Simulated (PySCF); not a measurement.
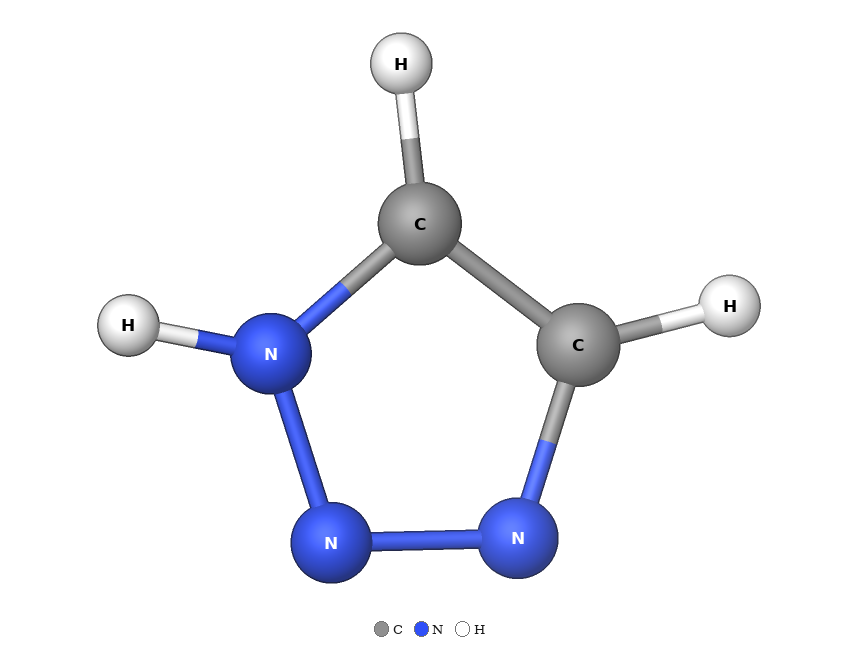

Ball-and-stick drawing of a structure.

The geometry was computed by an optimisation with PBE0-D3(BJ)/def2-TZVP. No frequency run is at hand to confirm it as a minimum.

What does the picture show?

Formula C₂H₃N₃. As SMILES it reads `c1c[nH]nn1`. Independent rings (smallest set): 1 of 5 members, 1 of them aromatic. This geometry has Cs symmetry. All atoms lie on one plane. Coordination: 2 C trigonal planar; 1 N trigonal planar; 2 N bent.

Run time: the PBE0-D3(BJ)/def2-TZVP geometry optimisation behind this (8 atoms in its input) took 3 min of wall time on one thread of Arm Neoverse N1, with a peak memory of 0.65 GiB. The host was shared with other jobs.
